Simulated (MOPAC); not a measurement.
# PM6-D3H4 run of C3H3N (Z-propargylimine)

What is the vertical ionisation energy of C3H3N (Z-propargylimine) at PM6-D3H4? 

Program for the calculation: MOPAC 23.2.5.

5 further runs of the same task are left out: 5 set aside as unsound or not needed.

**1. The system as given**

C3H3N has 7 atoms, charge 0, and is taken as a singlet. As SMILES, `[H]/N=C\C#C`. The shape was relaxed beforehand at PM6-D3H4.

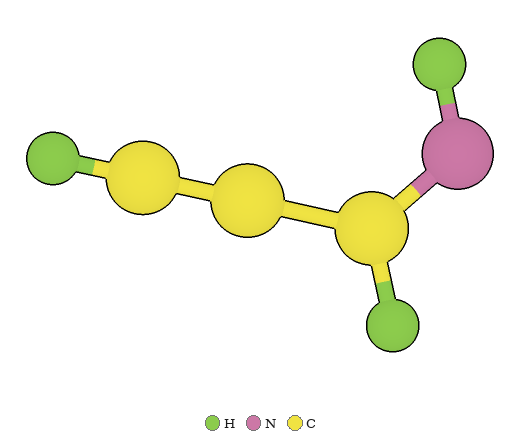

Viewed from a chosen angle; hydrogen green, nitrogen pink, carbon yellow.

**2. The harmonic vibrations at PM6-D3H4**

File input.mop:

```
PM6-D3H4 FORCE THERMO(200,600,200) AUX(PRECISION=6) T=10M THREADS=1
PM6-D3H4 frequencies

H      0.086580 1    -2.051404 1     0.353284 1
N      0.569523 1    -1.415316 1     0.983367 1
C      0.517615 1    -0.149830 1     0.762370 1
C     -0.166853 1     0.508956 1    -0.309699 1
C     -0.740543 1     1.069909 1    -1.208923 1
H      1.047871 1     0.533986 1     1.455805 1
H     -1.232688 1     1.553565 1    -1.980561 1
```

The run is started by

```
$ mopac input.mop
```

input.out:

```text
MOPAC v23.2.5
PM6-D3H4 CALCULATION RESULTS
[...]
           Empirical Formula: C3 H3 N  =     7 atoms
      MOLECULAR POINT GROUP   :   Cs
[...]
 DIPOLE           X         Y         Z       TOTAL
 POINT-CHG.     0.148     1.330     0.000     1.338
 HYBRID        -0.827     0.924     0.000     1.241
 SUM           -0.680     2.255     0.000     2.355
          GRADIENT NORM =   0.01147
[...]
          ZERO POINT ENERGY      29.793 KCAL/MOL
[...]
 FREQUENCY           236.27         N 2 -- C 3         +29.8% (211.1%)      0.0%
[...]
 FREQUENCY           339.87         C 4 -- C 5         +38.7% (116.2%)      0.0%
[...]
 FREQUENCY          2373.18         C 4 -- C 5         +57.4% ( 92.2%)    100.0%
[...]
 FREQUENCY          2699.98         C 3 -- H 6         +95.5% ( 98.8%)     99.9%
[...]
 FREQUENCY          2798.77         H 1 -- N 2         +97.4% ( 98.9%)     99.2%
[...]
 FREQUENCY          2877.64         C 5 -- H 7         +84.1% ( 96.5%)    100.0%
[...]
   TEMP. (K)   PARTITION FUNCTION   H.O.F.    ENTHALPY  HEAT CAPACITY ENTROPY
                                   KCAL/MOL   CAL/MOLE    CAL/K/MOL  CAL/K/MOL
 298.00  VIB.     0.2070D+01                   833.4822     7.1841     4.2426
         ROT.     0.2535D+05                   888.2803     2.9808    23.1323
         INT.     0.5248D+05                  1721.7625    10.1649    27.3749
         TRA.     0.3737D+27                  1480.4672     4.9680    37.8269
         TOT.                       78.900    3202.2296    15.1330    65.2017
 200.00  VIB.     0.1370D+01                   287.9326     3.9900     2.0651
         ROT.     0.1394D+05                   596.1613     2.9808    21.9436
[...]
           FORCE CONSTANT IN CARTESIAN COORDINATES (Millidynes/A)
    ATOM   CHEMICAL       X               Y               Z
   NUMBER   SYMBOL  FORCE CONSTANT  FORCE CONSTANT  FORCE CONSTANT
      1       H        4.348914        0.793631        0.412690
      2       N        7.944613        9.828673        1.036830
      3       C        8.893808       13.108232        2.364668
      4       C        5.326838       21.883106        1.110880
      5       C        4.556728       19.875669        1.079658
      6       H        4.099876        0.853222        0.372569
      7       H        0.974997        3.756789        0.350155
[...]
 * JOB ENDED NORMALLY *
[...]
```

It took 0.08 s on 1 thread of Arm Neoverse V2, shared host.

**3. The doublet cation: the energy at PM6-D3H4**

File c3h3n.mop:

```
PM6-D3H4 1SCF CHARGE=1 DISP AUX(PRECISION=9) THREADS=1
C3H3N energy

H      0.086580 1    -2.051404 1     0.353284 1
N      0.569523 1    -1.415316 1     0.983367 1
C      0.517615 1    -0.149830 1     0.762370 1
C     -0.166853 1     0.508956 1    -0.309699 1
C     -0.740543 1     1.069909 1    -1.208923 1
H      1.047871 1     0.533986 1     1.455805 1
H     -1.232688 1     1.553565 1    -1.980561 1
```

The run is started by

```
$ mopac c3h3n.mop
```

c3h3n.out (excerpt; [...] marks lines left out):

```text
MOPAC v23.2.5
PM6-D3H4 CALCULATION RESULTS
[...]
           Empirical Formula: C3 H3 N  =     7 atoms
      MOLECULAR POINT GROUP   :   Cs
[...]
     SCF FIELD WAS ACHIEVED
[...]
     *    FINAL HEAT OF FORMATION     =    305.67422 KCAL/MOL
     *    SUM OF CONTRIBUTIONS TO HoF =    293.67421 KCAL/MOL
     *                     DIFFERENCE =     12.00000 KCAL/MOL
          TOTAL ENERGY            =       -575.45778 EV
          ELECTRONIC ENERGY       =      -1650.23562 EV
          CORE-CORE REPULSION     =       1074.77784 EV
          COSMO AREA              =         97.76 SQUARE ANGSTROMS
          COSMO VOLUME            =         79.35 CUBIC ANGSTROMS
          IONIZATION POTENTIAL    =         16.895730 EV
          ALPHA SOMO LUMO (EV)    =        -17.216 -6.888
          BETA  SOMO LUMO (EV)    =        -16.896 -9.101
          NO. OF ALPHA ELECTRONS  =         10
          NO. OF BETA  ELECTRONS  =          9
[...]
                             CARTESIAN COORDINATES
   1    H        0.086580000    -2.051404000     0.353284000
   2    N        0.569523000    -1.415316000     0.983367000
   3    C        0.517615000    -0.149830000     0.762370000
   4    C       -0.166853000     0.508956000    -0.309699000
   5    C       -0.740543000     1.069909000    -1.208923000
   6    H        1.047871000     0.533986000     1.455805000
   7    H       -1.232688000     1.553565000    -1.980561000
           Empirical Formula: C3 H3 N  =     7 atoms
      MOLECULAR POINT GROUP   :   Cs
[...]
              NET ATOMIC CHARGES AND DIPOLE CONTRIBUTIONS
  ATOM NO.   TYPE          CHARGE      No. of ELECS.   s-Pop       p-Pop
    1          H           0.312479        0.6875     0.68752
    2          N           0.143601        4.8564     1.50365     3.35275
    3          C           0.163723        3.8363     1.11126     2.72502
    4          C          -0.307178        4.3072     1.07258     3.23460
    5          C           0.198699        3.8013     1.17335     2.62795
    6          H           0.257380        0.7426     0.74262
    7          H           0.231296        0.7687     0.76870
 DIPOLE           X         Y         Z       TOTAL
 POINT-CHG.     0.106    -1.279     0.302     1.319
 HYBRID         0.109    -0.445     0.209     0.504
 SUM            0.215    -1.724     0.511     1.811
[...]
                    (S**2)  =    0.855739
[...]
 * JOB ENDED NORMALLY *
[...]
```

It took 0.04 s on 1 thread of Arm Neoverse V2, shared host.

**4. What came out**

Level: PM6-D3H4.

| quantity | value |
| --- | --- |
| run 2, PM6-D3H4: heat of formation | 78.9 kcal/mol |
| run 2, PM6-D3H4: lowest harmonic wavenumber | 236 cm⁻¹ |
| run 2, PM6-D3H4: highest harmonic wavenumber | 2878 cm⁻¹ |
| run 2, PM6-D3H4: zero-point energy | 124.7 kJ/mol |
| doublet cation: total energy | -21.14768 Eh |
| doublet cation: HOMO energy (over α and β) | -16.90 eV |
| doublet cation: LUMO energy (over α and β) | -9.10 eV |
| doublet cation: dispersion energy | -1.38 kJ/mol |
| doublet cation: heat of formation | 305.7 kcal/mol |
| doublet cation: ⟨S²⟩ | 0.856 |
| vertical ionisation energy (to the doublet cation) | 9.834 eV |

Removing an electron at fixed nuclei costs 9.83 eV (227 kcal/mol). All 15 modes (run 2, PM6-D3H4) are real, so the shape is a minimum at this level. ⟨S²⟩ (doublet cation) is 0.86 where a pure doublet has 0.75: the reference is spin-contaminated.
